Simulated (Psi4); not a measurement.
Single-point calculation, with input and output: SiH$_{2}$SF

SiH$_{2}$SF, multiplicity 2, SMILES F[SiH]S, computed with HF/6-311+G**, UHF (Psi4 1.11).

The geometry comes from this level: PBE0-D4/def2-TZVP.

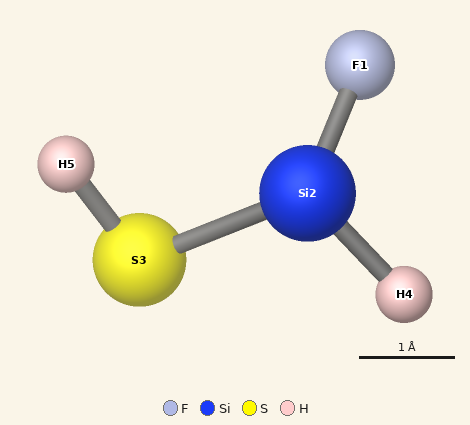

Figure 1. The structure as given in the input (ball-and-stick view, seen on its broad side; atoms are numbered from 1 in the order of the input).

Input (fh2ssi.in):
```
memory 1600 mb

molecule m {
  0 2
  F     -1.242300    -0.527200     1.134200
  Si    -0.629400    -0.168000    -0.303300
  S      1.400700     0.438500    -0.191800
  H     -0.621800    -1.416500    -1.115500
  H      1.142700     1.599500     0.435000
  symmetry c1
}

set {
  basis         6-311+G**
  reference     uhf
  scf_type      df
  diis_max_vecs 4
}

energy("hf")
```

Run as:
```bash
psi4 -i fh2ssi.in -o fh2ssi.out -n 1
```

Log:
```
Psi4 1.11 release

   => Loading Basis Set <=

    Name: 6-311+G**
    Role: ORBITAL
    Keyword: BASIS

         ---------------------------------------------------------
                                   SCF
                              UHF Reference
                        1 Threads,   1525 MiB Core
         ---------------------------------------------------------

  ==> Geometry <==

    Molecular point group: c1
    Full point group: C1

    Geometry (in Angstrom), charge = 0, multiplicity = 2:

       Center              X                  Y                   Z               Mass
    ------------   -----------------  -----------------  -----------------  -----------------
         F           -1.292913981266    -0.520877404589     1.057071991713    18.998403162730
         SI          -0.680013981266    -0.161677404589    -0.380428008287    27.976926534650
         S            1.350086018734     0.444822595411    -0.268928008287    31.972071174400
         H           -0.672413981266    -1.410177404589    -1.192628008287     1.007825032230
         H            1.092086018734     1.605822595411     0.357871991713     1.007825032230

  Running in c1 symmetry.

  Rotational constants: A =      0.75549  B =      0.12863  C =      0.11404 [cm^-1]
  Rotational constants: A =  22648.87382  B =   3856.10209  C =   3418.85291 [MHz]
  Nuclear repulsion =  142.484404698713689

  Charge       = 0
  Multiplicity = 2
  Electrons    = 41
  Nalpha       = 21
  Nbeta        = 20

  ==> Algorithm <==

  SCF Algorithm Type is DF.
  DIIS enabled.
  MOM disabled.
  Fractional occupation disabled.
  Guess Type is SAD.
  Energy threshold   = 1.00e-06
  Density threshold  = 1.00e-06
  Integral threshold = 1.00e-12

  ==> Primary Basis <==

  Basis Set: 6-311+G**
    Blend: 6-311+G**
    Number of shells: 46
    Number of basis functions: 94
    Number of Cartesian functions: 97
    Spherical Harmonics?: true
    Max angular momentum: 2

   => Loading Basis Set <=

    Name: (6-311+G** AUX)
    Role: JKFIT
    Keyword: DF_BASIS_SCF

  ==> Integral Setup <==

  DFHelper Memory: AOs need 0.032 GiB; user supplied 1.118 GiB.
  SCF_SUBTYPE=INCORE selected. In-core MEM_DF algorithm will be used.
  Using in-core AOs.

  ==> MemDFJK: Density-Fitted J/K Matrices <==

    J tasked:                   Yes
    K tasked:                   Yes
    wK tasked:                   No
    Memory [MiB]:              1144
    Algorithm:                 Core
    Schwarz Cutoff:           1E-12
    Mask sparsity (%):       4.4138
    Fitting Condition:        1E-10

   => Auxiliary Basis Set <=

  Basis Set: (6-311+G** AUX)
    Blend: HEAVY-AUG-CC-PVTZ-JKFIT
    Number of shells: 134
    Number of basis functions: 456
    Number of Cartesian functions: 561
    Spherical Harmonics?: true
    Max angular momentum: 4

  Minimum eigenvalue in the overlap matrix is 2.0763425436E-03.
  Reciprocal condition number of the overlap matrix is 3.2779933366E-04.
    Using symmetric orthogonalization.

  ==> Pre-Iterations <==

  SCF Guess: Superposition of Atomic Densities via on-the-fly atomic UHF (no occupation information).

   -------------------------
    Irrep   Nso     Nmo
   -------------------------
     A         94      94
   -------------------------
    Total      94      94
   -------------------------

  ==> Iterations <==

                           Total Energy        Delta E     RMS |[F,P]|

   @DF-UHF iter SAD:  -786.50296214683419   -7.86503e+02   0.00000e+00
   @DF-UHF iter   1:  -787.08179694672106   -5.78835e-01   4.48634e-03 DIIS/ADIIS
   @DF-UHF iter   2:  -787.13547493909414   -5.36780e-02   2.51582e-03 DIIS/ADIIS
   @DF-UHF iter   3:  -787.15159464154965   -1.61197e-02   4.60467e-04 DIIS/ADIIS
   @DF-UHF iter   4:  -787.15310801908174   -1.51338e-03   1.53311e-04 DIIS/ADIIS
   @DF-UHF iter   5:  -787.15343268766833   -3.24669e-04   4.27113e-05 DIIS
   @DF-UHF iter   6:  -787.15346215903833   -2.94714e-05   1.70958e-05 DIIS
   @DF-UHF iter   7:  -787.15346791001139   -5.75097e-06   7.58612e-06 DIIS
   @DF-UHF iter   8:  -787.15346907176263   -1.16175e-06   3.75210e-06 DIIS
   @DF-UHF iter   9:  -787.15346928382735   -2.12065e-07   2.06593e-06 DIIS
   @DF-UHF iter  10:  -787.15346934577792   -6.19506e-08   1.02118e-06 DIIS
   @DF-UHF iter  11:  -787.15346936577248   -1.99946e-08   4.73998e-07 DIIS
  Energy and wave function converged.

  ==> Post-Iterations <==

   @Spin Contamination Metric:   4.225395013E-03
   @S^2 Expected:                7.500000000E-01
   @S^2 Observed:                7.542253950E-01
   @S   Expected:                5.000000000E-01
   @S   Observed:                5.000000000E-01

    Orbital Energies [Eh]
    ---------------------

    Alpha Occupied:

       1A    -91.972298     2A    -68.862596     3A    -26.298270
       4A     -8.976470     5A     -6.659684     6A     -6.657887
       7A     -6.655956     8A     -6.204609     9A     -4.316090
      10A     -4.308867    11A     -4.307403    12A     -1.603026
      13A     -0.997581    14A     -0.776434    15A     -0.686074
      16A     -0.676364    17A     -0.638275    18A     -0.548618
      19A     -0.489580    20A     -0.415376    21A     -0.353058

    Alpha Virtual:

      22A      0.054615    23A      0.064960    24A      0.069634
      25A      0.077952    26A      0.102142    27A      0.112509
      28A      0.115758    29A      0.145026    30A      0.153969
      31A      0.169927    32A      0.195006    33A      0.210681
      34A      0.327369    35A      0.344853    36A      0.353344
      37A      0.371544    38A      0.375564    39A      0.407813
      40A      0.428010    41A      0.436741    42A      0.460357
      43A      0.487853    44A      0.524117    45A      0.557410
      46A      0.609138    47A      0.735835    48A      0.764876
      49A      0.844789    50A      0.872424    51A      0.936254
      52A      0.949736    53A      1.022630    54A      1.093508
      55A      1.169952    56A      1.221304    57A      1.352706
      58A      1.409405    59A      1.434205    60A      1.534937
      61A      1.569820    62A      1.619543    63A      1.657020
      64A      1.686475    65A      1.714597    66A      1.757199
      67A      1.790675    68A      1.993203    69A      2.001707
      70A      2.146346    71A      2.259754    72A      2.292860
      73A      2.412355    74A      2.889287    75A      2.913835
      76A      4.207414    77A      4.210373    78A      4.259258
      79A      4.269453    80A      4.581558    81A      6.031506
      82A      6.931922    83A      6.944712    84A      6.984888
      85A      8.457371    86A     12.137016    87A     12.204629
      88A     12.285472    89A     18.385121    90A     18.432912
      91A     18.470889    92A     68.763032    93A    143.770700
      94A    192.318044

    Beta Occupied:

       1A    -91.971221     2A    -68.855996     3A    -26.294703
       4A     -8.975419     5A     -6.657671     6A     -6.656156
       7A     -6.654056     8A     -6.194953     9A     -4.305204
      10A     -4.303596    11A     -4.294766    12A     -1.592911
      13A     -0.987676    14A     -0.754670    15A     -0.674072
      16A     -0.662170    17A     -0.617610    18A     -0.530681
      19A     -0.466895    20A     -0.402374

    Beta Virtual:

      21A      0.016416    22A      0.058924    23A      0.070833
      24A      0.075960    25A      0.089344    26A      0.105758
      27A      0.114145    28A      0.120736    29A      0.162368
      30A      0.170024    31A      0.186228    32A      0.202978
      33A      0.222968    34A      0.331885    35A      0.350799
      36A      0.373366    37A      0.377816    38A      0.388088
      39A      0.418277    40A      0.434060    41A      0.448915
      42A      0.468550    43A      0.496375    44A      0.534379
      45A      0.568693    46A      0.625863    47A      0.770196
      48A      0.787668    49A      0.879571    50A      0.885153
      51A      0.941194    52A      0.971975    53A      1.034898
      54A      1.107262    55A      1.183956    56A      1.224928
      57A      1.359800    58A      1.439132    59A      1.453164
      60A      1.547378    61A      1.576272    62A      1.625464
      63A      1.661698    64A      1.694277    65A      1.716251
      66A      1.763742    67A      1.797943    68A      1.996278
      69A      2.003367    70A      2.152374    71A      2.264332
      72A      2.301049    73A      2.414307    74A      2.890854
      75A      2.922572    76A      4.212195    77A      4.215607
      78A      4.266658    79A      4.273533    80A      4.587844
      81A      6.044477    82A      6.938591    83A      6.946733
      84A      6.989793    85A      8.459017    86A     12.152877
      87A     12.208552    88A     12.288030    89A     18.386669
      90A     18.433252    91A     18.474094    92A     68.765181
      93A    143.776293    94A    192.318641

    Final Occupation by Irrep:
              A
    DOCC [    20 ]
    SOCC [     1 ]
    NA   [    21 ]
    NB   [    20 ]

  @DF-UHF Final Energy:  -787.15346936577248

   => Energetics <=

    Nuclear Repulsion Energy =            142.4844046987136892
    One-Electron Energy =               -1375.0183983276451727
    Two-Electron Energy =                 445.3805242631590318
    Total Energy =                       -787.1534693657724802

  UHF NO Occupations:
  HONO-2 :   19  A 1.9997382
  HONO-1 :   20  A 1.9984292
  HONO-0 :   21  A 1.0000000
  LUNO+0 :   22  A 0.0015708
  LUNO+1 :   23  A 0.0002618
  LUNO+2 :   24  A 0.0001313
  LUNO+3 :   25  A 0.0000838

Computation Completed

Properties will be evaluated at   0.000000,   0.000000,   0.000000 [a0]

Properties computed using the SCF density matrix

 Multipole Moments:

 ------------------------------------------------------------------------------------
     Multipole            Electronic (a.u.)      Nuclear  (a.u.)        Total (a.u.)
 ------------------------------------------------------------------------------------

 L = 1.  Multiply by 2.5417464519 to convert [e a0] to [Debye]
 Dipole X            :         -1.7978449            1.6339078           -0.1639371
 Dipole Y            :         -0.2505158            0.6829969            0.4324812
 Dipole Z            :          1.3696902           -1.7951422           -0.4254520
 Magnitude           :                                                    0.6284303

 ------------------------------------------------------------------------------------

	total time  =          1 seconds =       0.02 minutes

    Psi4 run time: 0:00:01.51
```

Key numbers:

- outcome: converged
- total energy: −787.153469 hartree
- basis functions: 94
- ⟨S²⟩: 0.754
- dipole moment: 1.60 D
- hardware: 1 thread of Intel Xeon (Sapphire Rapids), 16 GiB of memory available, shared host
- wall time: 2.7 s
- peak memory: 0.22 GiB
